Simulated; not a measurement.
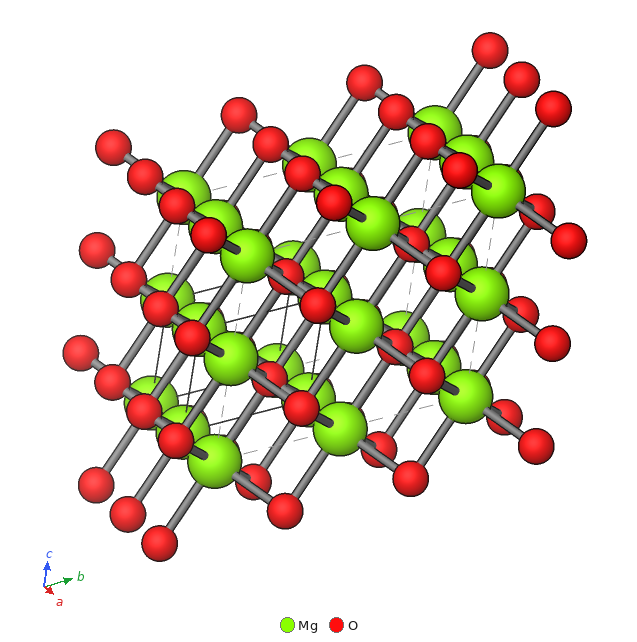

The figure gives a ball-and-stick picture of the atoms, viewed slightly off an axis. The solid frame is a single simulation cell within a 2×2×2 block. Some neighbours outside the box are added.

Here is the input:
```yaml
crystal:
  lattice:
    - [0.0, 2.1021674155, 2.039102393]
    - [2.1021674155, 0.0, 2.039102393]
    - [2.1021674155, 2.1021674155, 0.0]
  atoms:
    - { symbol: Mg, position: [0.0, 0.0, 0.0] }
    - { symbol: O, position: [0.5, 0.5, 0.5] }
kpoints:
  mp_grid: { grid: [8, 8, 8] }
hamiltonian:
  xc: r2scan
scf:
  occupations: { method: fixed }
dielectric: {}
```
Run as:
```sh
dft run input.yaml --threads 2 --pin off --max-ram 29491MiB --backend cpu --events-out ev --progress --plain --runs-dir out
```

All computed values are from DFT, r2SCAN, plane waves, PAW. Settings: a 500 eV plane-wave basis, Brillouin-zone sampling on an 8×8×8 mesh, no spin polarisation.

Metal or not?

An insulator at this level, with a gap of 5.97 eV, direct.

What is the optical dielectric constant?

ε∞ averages 3.0.

The initial geometry was a structure type filled with these elements by a generator (whether the compound takes this form wasn't checked). The cell was then strained or its atoms displaced on purpose. A calculation with the program used it as input.

Run time: the run behind this (2 atoms in its input) took 31 s of wall time on 2 threads of AMD EPYC 7R13 (Zen 3), with a peak memory of 0.7 GiB. The host was shared with other jobs. The program was a development build.
